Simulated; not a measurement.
# Short-range order in amorphous ZrO₂

Amorphous ZrO₂ at 5.28 g/cm³. 84 atoms were melted at 5000 K with the pair potential of Pedone and co-workers (2006) and cooled to 300 K at 50 K/ps. After that cell and atoms were relaxed with PBE. g(r) compares the number of pairs at each distance with that of a uniform spread of atoms; distances are smeared by 0.07 Å.

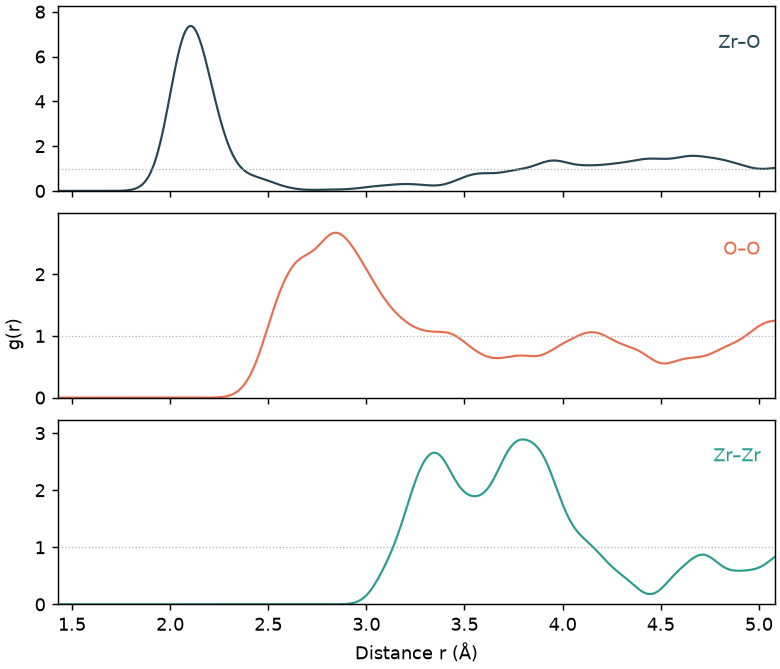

g(r) of Zr–O peaks at 2.1 Å. Counted to 2.8 Å, a Zr atom has 6.3 O neighbours on average, and 0.1 Å more makes that 6.4. The curves end at 5.1 Å, half the width of the periodic box.

Unless a measurement is named, the values are calculated.

Measured cost: 3.6 min on 4 threads of Arm Neoverse V1, shared host (cell relaxation, PBE, ZrO2, 84 atoms, k-mesh 1×1×1, cutoff 420 eV).
